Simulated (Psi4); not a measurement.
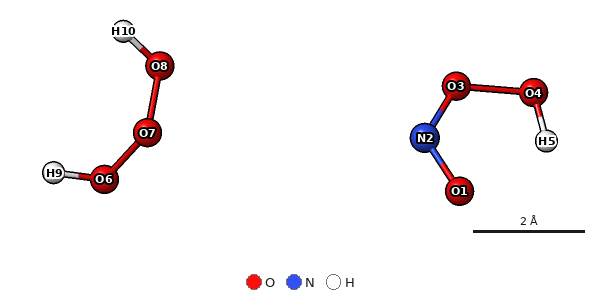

Figure 1. The structure as given in the input (ball-and-stick view, seen on its broad side; atoms are numbered from 1 in the order of the input).

Interaction calculation of NH₃O₆ (part 1 of 2)

System: NH₃O₆.
Method: SAPT0-D3BJ/aug-cc-pVDZ, RHF (Psi4 1.11).

What the program printed
```
=> Loading Basis Set <=

    Name: AUG-CC-PVDZ
    Role: ORBITAL
    Keyword: BASIS

   => Loading Basis Set <=

    Name: AUG-CC-PVDZ
    Role: ORBITAL
    Keyword: BASIS

  //>>>>>>>>>>>>>>>>>>>>>>>>>>>>>>>>>>>//
  //              Dimer HF             //
  //<<<<<<<<<<<<<<<<<<<<<<<<<<<<<<<<<<<//

   => Loading Basis Set <=

    Name: AUG-CC-PVDZ
    Role: ORBITAL
    Keyword: BASIS

         ---------------------------------------------------------
                                   SCF
                              RHF Reference
                        1 Threads,   1525 MiB Core
         ---------------------------------------------------------

  ==> Geometry <==

    Molecular point group: c1
    Full point group: C1

    Geometry (in Angstrom), charge = 0, multiplicity = 1:

       Center              X                  Y                   Z               Mass
    ------------   -----------------  -----------------  -----------------  -----------------
         O            0.065910000000    -0.913420000000     1.047340000000    15.994914619570
         N           -0.887330000000    -0.616080000000     0.379900000000    14.003074004430
         O           -0.768700000000     0.249290000000    -0.545570000000    15.994914619570
         O            0.510450000000     0.860430000000    -0.776300000000    15.994914619570
         H            1.079670000000     0.419780000000    -0.105350000000     1.007825032230
         O           -5.226650000000    -4.531650000000     0.359860000000    15.994914619570
         O           -5.195320000000    -3.215860000000     0.806610000000    15.994914619570
         O           -5.504120000000    -2.338490000000    -0.227430000000    15.994914619570
         H           -6.110420000000    -4.876940000000     0.571650000000     1.007825032230
         H           -6.449770000000    -2.131430000000    -0.140880000000     1.007825032230

  Running in c1 symmetry.

  Rotational constants: A =      0.17593  B =      0.00816  C =      0.00790 [cm^-1]
  Rotational constants: A =   5274.27985  B =    244.60150  C =    236.84062 [MHz]
  Nuclear repulsion =  274.801582898740946

  Charge       = 0
  Multiplicity = 1
  Electrons    = 58
  Nalpha       = 29
  Nbeta        = 29

  ==> Algorithm <==

  SCF Algorithm Type is DF.
  DIIS enabled.
  MOM disabled.
  Fractional occupation disabled.
  Guess Type is SAD.
  Energy threshold   = 1.00e-08
  Density threshold  = 1.00e-08
  Integral threshold = 1.00e-12

  ==> Primary Basis <==

  Basis Set: AUG-CC-PVDZ
    Blend: AUG-CC-PVDZ
    Number of shells: 78
    Number of basis functions: 188
    Number of Cartesian functions: 202
    Spherical Harmonics?: true
    Max angular momentum: 2

   => Loading Basis Set <=

    Name: (AUG-CC-PVDZ AUX)
    Role: JKFIT
    Keyword: DF_BASIS_SCF

  ==> Integral Setup <==

  DFHelper Memory: AOs need 0.161 GiB; user supplied 1.118 GiB.
  SCF_SUBTYPE=INCORE selected. In-core MEM_DF algorithm will be used.
  Using in-core AOs.

  ==> MemDFJK: Density-Fitted J/K Matrices <==

    J tasked:                   Yes
    K tasked:                   Yes
    wK tasked:                   No
    Memory [MiB]:              1144
    Algorithm:                 Core
    Schwarz Cutoff:           1E-12
    Mask sparsity (%):      17.7965
    Fitting Condition:        1E-10

   => Auxiliary Basis Set <=

  Basis Set: (AUG-CC-PVDZ AUX)
    Blend: AUG-CC-PVDZ-JKFIT
    Number of shells: 232
    Number of basis functions: 698
    Number of Cartesian functions: 812
    Spherical Harmonics?: true
    Max angular momentum: 3

  Minimum eigenvalue in the overlap matrix is 5.1819325235E-04.
  Reciprocal condition number of the overlap matrix is 6.6729455868E-05.
    Using symmetric orthogonalization.

  ==> Pre-Iterations <==

  SCF Guess: Superposition of Atomic Densities via on-the-fly atomic UHF (no occupation information).

   -------------------------
    Irrep   Nso     Nmo
   -------------------------
     A        188     188
   -------------------------
    Total     188     188
   -------------------------

  ==> Iterations <==

                           Total Energy        Delta E     RMS |[F,P]|

   @DF-RHF iter SAD:  -503.23694317238653   -5.03237e+02   0.00000e+00
   @DF-RHF iter   1:  -504.79548947757741   -1.55855e+00   3.66186e-03 DIIS/ADIIS
   @DF-RHF iter   2:  -504.91679329233239   -1.21304e-01   2.74820e-03 DIIS/ADIIS
   @DF-RHF iter   3:  -505.00946943215666   -9.26761e-02   5.43126e-04 DIIS/ADIIS
   @DF-RHF iter   4:  -505.01591912969116   -6.44970e-03   2.12650e-04 DIIS/ADIIS
   @DF-RHF iter   5:  -505.01711505885987   -1.19593e-03   8.52509e-05 DIIS
   @DF-RHF iter   6:  -505.01740698518830   -2.91926e-04   3.66484e-05 DIIS
   @DF-RHF iter   7:  -505.01748433693137   -7.73517e-05   1.36267e-05 DIIS
   @DF-RHF iter   8:  -505.01749312289496   -8.78596e-06   5.48746e-06 DIIS
   @DF-RHF iter   9:  -505.01749450129807   -1.37840e-06   2.24655e-06 DIIS
   @DF-RHF iter  10:  -505.01749471585117   -2.14553e-07   9.03553e-07 DIIS
   @DF-RHF iter  11:  -505.01749476038981   -4.45386e-08   2.98520e-07 DIIS
   @DF-RHF iter  12:  -505.01749476574145   -5.35164e-09   9.47386e-08 DIIS
   @DF-RHF iter  13:  -505.01749476619551   -4.54065e-10   3.56981e-08 DIIS
   @DF-RHF iter  14:  -505.01749476625872   -6.32099e-11   1.61939e-08 DIIS
   @DF-RHF iter  15:  -505.01749476626821   -9.49285e-12   6.13533e-09 DIIS
  Energy and wave function converged.

  ==> Post-Iterations <==

    Orbital Energies [Eh]
    ---------------------

    Doubly Occupied:

       1A    -20.738945     2A    -20.706739     3A    -20.687246
       4A    -20.661659     5A    -20.652681     6A    -20.652545
       7A    -15.811416     8A     -1.662263     9A     -1.575083
      10A     -1.502197    11A     -1.384128    12A     -1.336727
      13A     -1.142094    14A     -0.957692    15A     -0.817917
      16A     -0.766661    17A     -0.766285    18A     -0.756760
      19A     -0.754779    20A     -0.688193    21A     -0.652577
      22A     -0.631230    23A     -0.604985    24A     -0.602453
      25A     -0.521997    26A     -0.512280    27A     -0.500802
      28A     -0.490831    29A     -0.479197

    Virtual:

      30A      0.031794    31A      0.043821    32A      0.049943
      33A      0.089844    34A      0.117649    35A      0.123607
      36A      0.135999    37A      0.149717    38A      0.156442
      39A      0.164255    40A      0.174529    41A      0.191911
      42A      0.193598    43A      0.200070    44A      0.211985
      45A      0.217062    46A      0.226380    47A      0.228833
      48A      0.238365    49A      0.246961    50A      0.252383
      51A      0.262202    52A      0.267185    53A      0.274239
      54A      0.286377    55A      0.297463    56A      0.314386
      57A      0.322167    58A      0.337258    59A      0.356954
      60A      0.371930    61A      0.375980    62A      0.392231
      63A      0.399692    64A      0.418552    65A      0.422476
      66A      0.434758    67A      0.444050    68A      0.456517
      69A      0.476858    70A      0.507555    71A      0.511742
      72A      0.527079    73A      0.547106    74A      0.588944
      75A      0.617570    76A      0.639098    77A      0.646012
      78A      0.675323    79A      0.707640    80A      0.791627
      81A      0.834589    82A      0.842381    83A      0.845461
      84A      0.904430    85A      0.918249    86A      0.940502
      87A      0.965915    88A      0.983501    89A      1.019576
      90A      1.021697    91A      1.025223    92A      1.043657
      93A      1.055315    94A      1.088120    95A      1.105290
      96A      1.108005    97A      1.127087    98A      1.156071
      99A      1.184336   100A      1.202094   101A      1.204734
     102A      1.208631   103A      1.222377   104A      1.266352
     105A      1.266906   106A      1.273564   107A      1.275469
     108A      1.297078   109A      1.332102   110A      1.351635
     111A      1.366148   112A      1.372918   113A      1.386861
     114A      1.407073   115A      1.418515   116A      1.454065
     117A      1.503602   118A      1.509830   119A      1.522469
     120A      1.552830   121A      1.601759   122A      1.635460
     123A      1.641213   124A      1.659243   125A      1.695868
     126A      1.736833   127A      1.739700   128A      1.793796
     129A      1.797461   130A      1.847901   131A      1.912180
     132A      1.977255   133A      2.016225   134A      2.049585
     135A      2.055451   136A      2.109560   137A      2.143022
     138A      2.196186   139A      2.247650   140A      2.316065
     141A      2.340902   142A      2.392965   143A      2.442594
     144A      2.460208   145A      2.472906   146A      2.499426
     147A      2.527035   148A      2.560229   149A      2.666769
     150A      2.748825   151A      2.767722   152A      2.895345
     153A      2.920260   154A      3.223770   155A      3.273020
     156A      3.335674   157A      3.340265   158A      3.371970
     159A      3.450149   160A      3.481392   161A      3.489381
     162A      3.516755   163A      3.531585   164A      3.601369
     165A      3.611931   166A      3.630939   167A      3.641823
     168A      3.646285   169A      3.684922   170A      3.690653
     171A      3.701663   172A      3.721497   173A      3.744197
     174A      3.756092   175A      3.764579   176A      3.767326
     177A      3.863471   178A      3.877994   179A      3.893324
     180A      3.921899   181A      4.017441   182A      4.052682
     183A      4.122819   184A      4.187179   185A      4.210952
     186A      4.337214   187A      4.341902   188A      4.410202

    Final Occupation by Irrep:
              A
    DOCC [    29 ]
    NA   [    29 ]
    NB   [    29 ]

  @DF-RHF Final Energy:  -505.01749476626821

   => Energetics <=

    Nuclear Repulsion Energy =            274.8015828987409463
    One-Electron Energy =               -1241.6014259497305829
    Two-Electron Energy =                 461.7823482847214791
    Total Energy =                       -505.0174947662682143

Computation Completed

Properties will be evaluated at   0.000000,   0.000000,   0.000000 [a0]

Properties computed using the SCF density matrix

 Multipole Moments:

 ------------------------------------------------------------------------------------
     Multipole            Electronic (a.u.)      Nuclear  (a.u.)        Total (a.u.)
 ------------------------------------------------------------------------------------

 L = 1.  Multiply by 2.5417464519 to convert [e a0] to [Debye]
 Dipole X            :        276.1185225         -277.1080595           -0.9895371
 Dipole Y            :        170.0249616         -170.1107837           -0.0858221
 Dipole Z            :        -15.5131216           15.6862386            0.1731170
 Magnitude           :                                                    1.0082254

 ------------------------------------------------------------------------------------

	total time  =          7 seconds =       0.12 minutes

  //>>>>>>>>>>>>>>>>>>>>>>>>>>>>>>>>>>>//
  //            Monomer A HF           //
  //<<<<<<<<<<<<<<<<<<<<<<<<<<<<<<<<<<<//

  ==> Geometry <==

    Molecular point group: c1
    Full point group: C1

    Geometry (in Angstrom), charge = 0, multiplicity = 1:

       Center              X                  Y                   Z               Mass
    ------------   -----------------  -----------------  -----------------  -----------------
         O            0.065910000000    -0.913420000000     1.047340000000    15.994914619570
         N           -0.887330000000    -0.616080000000     0.379900000000    14.003074004430
         O           -0.768700000000     0.249290000000    -0.545570000000    15.994914619570
         O            0.510450000000     0.860430000000    -0.776300000000    15.994914619570
         H            1.079670000000     0.419780000000    -0.105350000000     1.007825032230
      Gh(O)          -5.226650000000    -4.531650000000     0.359860000000    15.994914619570
      Gh(O)          -5.195320000000    -3.215860000000     0.806610000000    15.994914619570
      Gh(O)          -5.504120000000    -2.338490000000    -0.227430000000    15.994914619570
      Gh(H)          -6.110420000000    -4.876940000000     0.571650000000     1.007825032230
      Gh(H)          -6.449770000000    -2.131430000000    -0.140880000000     1.007825032230

  Running in c1 symmetry.

  Rotational constants: A =      0.17593  B =      0.00816  C =      0.00790 [cm^-1]
  Rotational constants: A =   5274.27985  B =    244.60150  C =    236.84062 [MHz]
  Nuclear repulsion =  123.369138120126308

  Charge       = 0
  Multiplicity = 1
  Electrons    = 32
  Nalpha       = 16
  Nbeta        = 16

  ==> Iterations <==

                           Total Energy        Delta E     RMS |[F,P]|

   @DF-RHF iter SAD:  -278.60348334349419   -2.78603e+02   0.00000e+00
   @DF-RHF iter   1:  -279.29969649669084   -6.96213e-01   2.88729e-03 DIIS/ADIIS
   @DF-RHF iter   2:  -279.35922710989553   -5.95306e-02   2.45154e-03 DIIS/ADIIS
   @DF-RHF iter   3:  -279.43477764012187   -7.55505e-02   3.71224e-04 DIIS/ADIIS
   @DF-RHF iter   4:  -279.43891849211889   -4.14085e-03   1.66148e-04 DIIS/ADIIS
   @DF-RHF iter   5:  -279.43977902996858   -8.60538e-04   6.47506e-05 DIIS
   @DF-RHF iter   6:  -279.44001006078201   -2.31031e-04   3.10400e-05 DIIS
   @DF-RHF iter   7:  -279.44006709867313   -5.70379e-05   8.88887e-06 DIIS
   @DF-RHF iter   8:  -279.44007076259817   -3.66393e-06   3.78160e-06 DIIS
   @DF-RHF iter   9:  -279.44007145213379   -6.89536e-07   1.84567e-06 DIIS
   @DF-RHF iter  10:  -279.44007157304731   -1.20914e-07   6.28567e-07 DIIS
   @DF-RHF iter  11:  -279.44007159775299   -2.47057e-08   2.04432e-07 DIIS
   @DF-RHF iter  12:  -279.44007160016412   -2.41113e-09   5.42243e-08 DIIS
   @DF-RHF iter  13:  -279.44007160035505   -1.90937e-10   1.29825e-08 DIIS
   @DF-RHF iter  14:  -279.44007160036671   -1.16529e-11   3.91774e-09 DIIS
  Energy and wave function converged.

  ==> Post-Iterations <==

    Final Occupation by Irrep:
              A
    DOCC [    16 ]
    NA   [    16 ]
    NB   [    16 ]

  @DF-RHF Final Energy:  -279.44007160036671

   => Energetics <=

    Nuclear Repulsion Energy =            123.3691381201263084
    One-Electron Energy =                -628.2999648127824912
    Two-Electron Energy =                 225.4907550922894757
    Total Energy =                       -279.4400716003667071

Computation Completed

Properties will be evaluated at   0.000000,   0.000000,   0.000000 [a0]

Properties computed using the SCF density matrix

 Multipole Moments:

 ------------------------------------------------------------------------------------
     Multipole            Electronic (a.u.)      Nuclear  (a.u.)        Total (a.u.)
 ------------------------------------------------------------------------------------

 L = 1.  Multiply by 2.5417464519 to convert [e a0] to [Debye]
 Dipole X            :         12.9575165          -12.6051536            0.3523630
 Dipole Y            :          4.4449058           -4.3886622            0.0562436
 Dipole Z            :         -0.6289000            0.6759739            0.0470739
 Magnitude           :                                                    0.3599152

 ------------------------------------------------------------------------------------

	total time  =          4 seconds =       0.07 minutes

  //>>>>>>>>>>>>>>>>>>>>>>>>>>>>>>>>>>>//
  //            Monomer B HF           //
  //<<<<<<<<<<<<<<<<<<<<<<<<<<<<<<<<<<<//

  ==> Geometry <==
```

Run time: the Psi4 run behind this (10 atoms in its input) needed 25 s of wall time on one thread of AMD EPYC 7B13 (Zen 3). The host was shared with other jobs, which can slow a run.
